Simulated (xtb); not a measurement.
**Energy and gradient calculation, with input and output: TaSF3 (charge +1)**

System: TaSF3, charge +1, multiplicity 2.
Method: GFN0-xTB (xtb 6.7.1).

The geometry was optimised with GFN2-xTB.

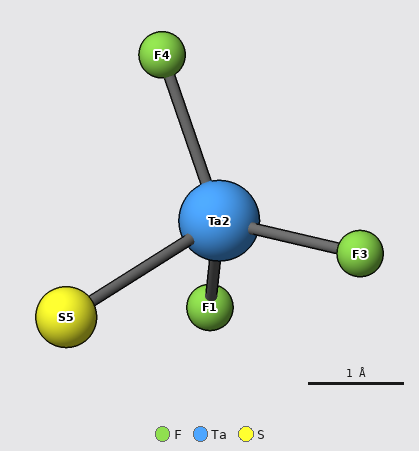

The input geometry (ball-and-stick view, seen at a tilt; atoms are numbered from 1 in the order of the input). Sticks mark near contacts. Bond lengths as drawn: F–Ta 1.85 Å and S–Ta 2.24 Å.

## The input (start.xyz)
```
5

F     -0.84795    -0.03989     1.69429
Ta    -0.05925    -0.23124     0.03477
F      1.55808    -1.12584    -0.00318
F     -1.19597    -0.54508    -1.38722
S      0.59499     1.86825    -0.38005
```

Machine: 1 thread of Arm Neoverse V1, 24 GiB of memory available, shared host.

Run as:
```bash
xtb start.xyz -c 1 -u 1 --grad --molden --gfn 0 > out.txt 2> xtb.err
```

## Log
```
* xtb version 6.7.1
   ID    Z sym.   atoms
    1    9 F      1, 3, 4
    2   73 Ta     2
    3   16 S      5

           -------------------------------------------------
          |                Calculation Setup                |
           -------------------------------------------------

          program call               : xtb start.xyz -c 1 -u 1 --grad --molden --gfn 0
          coordinate file            : start.xyz
          omp threads                :                     1

           -------------------------------------------------
          |                 G F N 0 - x T B                 |
           -------------------------------------------------

      * Hamiltonian:
        H0-scaling (s, p, d)           2.000000    2.486800    2.270000
        zeta-weighting                 1.000000
      * Dispersion:
        s8                             2.850000
        a1                             0.800000
        a2                             4.600000
        s9                             0.000000
      * Repulsion:
        kExp                           1.500000
        rExp                           1.000000
      * Coulomb:
        alpha                          0.000000
        third order                    atomic
        anisotropic                    false
      * Polar bond correction:
        rad-shift                      0.053700
        strength                      -0.012900
        en-exp                         3.484700
        en-scale                       0.509700

          ...................................................
          :                      SETUP                      :
          :.................................................:
          :  # basis functions                  32          :
          :  # atomic orbitals                  30          :
          :  # shells                           12          :
          :  # electrons                        31          :
          :  electronic temp.          300.0000000     K    :
          :  accuracy                    1.0000000          :
          :  -> integral cutoff          0.2500000E+02      :
          :  -> integral neglect         0.1000000E-07      :
          ...................................................
  Checking positiv definite overlap ...  done.

         #    Occupation            Energy/Eh            Energy/eV
      -------------------------------------------------------------
         1        2.0000           -0.8389664             -22.8294
       ...           ...                  ...                  ...
        10        2.0000           -0.4445093             -12.0957
        11        2.0000           -0.4435959             -12.0709
        12        2.0000           -0.4435937             -12.0708
        13        2.0000           -0.4433975             -12.0655
        14        1.9686           -0.4266474             -11.6097
        15        1.5185           -0.4234605             -11.5229
        16        1.5129           -0.4234391             -11.5224 (HOMO)
        17                         -0.2715498              -7.3892 (LUMO)
        18                         -0.2714413              -7.3863
        19                         -0.1976269              -5.3777
        20                         -0.1592944              -4.3346
        21                         -0.1586073              -4.3159
       ...                                ...                  ...
        30                          0.3357501               9.1362
      -------------------------------------------------------------
                  HL-Gap            0.1518894 Eh            4.1331 eV
             Fermi-level            0.0000000 Eh            0.0000 eV

 EHT (total)                   0 d,  0 h,  0 min,  0.001 sec
 EHT setup                      ...        0 min,  0.000 sec (  2.019%)
 Coordination number            ...        0 min,  0.000 sec (  0.675%)
 EEQ model density              ...        0 min,  0.000 sec (  0.939%)
 D4 Dispersion                  ...        0 min,  0.000 sec (  4.281%)
 Integral evaluation            ...        0 min,  0.000 sec ( 25.570%)
 Cholesky factorization         ...        0 min,  0.000 sec (  2.166%)
 Zeroth order Hamiltonian       ...        0 min,  0.000 sec ( 15.739%)
 Gradient calculation           ...        0 min,  0.001 sec ( 42.127%)

         :::::::::::::::::::::::::::::::::::::::::::::::::::::
         ::                     SUMMARY                     ::
         :::::::::::::::::::::::::::::::::::::::::::::::::::::
         :: total energy             -15.068715769067 Eh    ::
         :: gradient norm              0.020778879179 Eh/a0 ::
         :: HOMO-LUMO gap              4.133120191307 eV    ::
         ::.................................................::
         :: H0 energy                -16.518510483953 Eh    ::
         :: repulsion energy           0.034527737284 Eh    ::
         :: electrostat energy         1.416306051601 Eh    ::
         :: -> Gsolv                   0.000000000000 Eh    ::
         ::    -> Gsasa                0.000000000000 Eh    ::
         ::    -> Gshift               0.000000000000 Eh    ::
         :: dispersion energy         -0.001039073998 Eh    ::
         :: short-range corr.          0.000000000000 Eh    ::
         :: add. restraining           0.000000000000 Eh    ::
         :: total charge               1.000000000000 e     ::
         :::::::::::::::::::::::::::::::::::::::::::::::::::::

           -------------------------------------------------
          |                Property Printout                |
           -------------------------------------------------

    * Orbital Energies and Occupations

         #    Occupation            Energy/Eh            Energy/eV
      -------------------------------------------------------------
         1        2.0000           -0.8389664             -22.8294
       ...           ...                  ...                  ...
         4        2.0000           -0.7443930             -20.2560
         5        2.0000           -0.4472650             -12.1707
         6        2.0000           -0.4472449             -12.1702
         7        2.0000           -0.4457862             -12.1305
         8        2.0000           -0.4457727             -12.1301
         9        2.0000           -0.4451025             -12.1119
        10        2.0000           -0.4445093             -12.0957
        11        2.0000           -0.4435959             -12.0709
        12        2.0000           -0.4435937             -12.0708
        13        2.0000           -0.4433975             -12.0655
        14        1.9686           -0.4266474             -11.6097
        15        1.5185           -0.4234605             -11.5229
        16        1.5129           -0.4234391             -11.5224 (HOMO)
        17                         -0.2715498              -7.3892 (LUMO)
        18                         -0.2714413              -7.3863
        19                         -0.1976269              -5.3777
        20                         -0.1592944              -4.3346
        21                         -0.1586073              -4.3159
        22                         -0.0366785              -0.9981
        23                         -0.0314101              -0.8547
        24                         -0.0314039              -0.8545
        25                          0.0334754               0.9109
        26                          0.0335647               0.9133
        27                          0.1519959               4.1360
       ...                                ...                  ...
        30                          0.3357501               9.1362
      -------------------------------------------------------------
                  HL-Gap            0.1518894 Eh            4.1331 eV
             Fermi-level            0.0000000 Eh            0.0000 eV

     #   Z          covCN         q      C6AA      α(0)
     1   9          0.659    -0.035     9.731     3.596
     2  73          2.807     0.632   349.254    39.892
     3   9          0.659    -0.035     9.730     3.595
     4   9          0.659    -0.035     9.731     3.595
     5  16          0.829     0.473   121.324    18.634

 Mol. C6AA /au·bohr⁶  :       1469.878354
 Mol. C8AA /au·bohr⁸  :     130484.184496
 Mol. α(0) /au        :         69.311730

Wiberg/Mayer (AO) data.
largest (>0.10) Wiberg bond orders for each atom

 ---------------------------------------------------------------------------
     #   Z sym  total        # sym  WBO       # sym  WBO       # sym  WBO
 ---------------------------------------------------------------------------
     1   9      0.720 --     2      0.687
     2  73      3.304 --     5      1.244     4      0.687     1      0.687
                             3      0.686
     3   9      0.719 --     2      0.686
     4   9      0.720 --     2      0.687
     5  16      1.296 --     2      1.244
 ---------------------------------------------------------------------------

Topologies differ in total number of bonds
Writing topology from bond orders to xtbtopo.mol

MOs/occ written to file <molden.input>

 dipole moment from electron density (au)
     X       Y       Z
  -0.0500  -0.1901   0.0204  total (Debye):    0.502

           -------------------------------------------------
          | TOTAL ENERGY              -15.068715769067 Eh   |
          | GRADIENT NORM               0.020778879179 Eh/α |
          | HOMO-LUMO GAP               4.133120191307 eV   |
           -------------------------------------------------

------------------------------------------------------------------------
------------------------------------------------------------------------
 total:
 *  cpu-time:     0 d,  0 h,  0 min,  0.010 sec
 * ratio c/w:     1.000 speedup
 SCF:
 *  cpu-time:     0 d,  0 h,  0 min,  0.002 sec
 * ratio c/w:     1.000 speedup
```

## Standard error
```
normal termination of xtb
```

## Summary

| quantity | value |
| --- | --- |
| outcome | converged |
| electrons treated | 31 |
| total energy | −15.068716 hartree |
| dispersion energy | −0.001039 hartree |
| basis functions | 32 |
| largest force | 0.561 eV/Å |
| peak memory | 0.074 GiB |
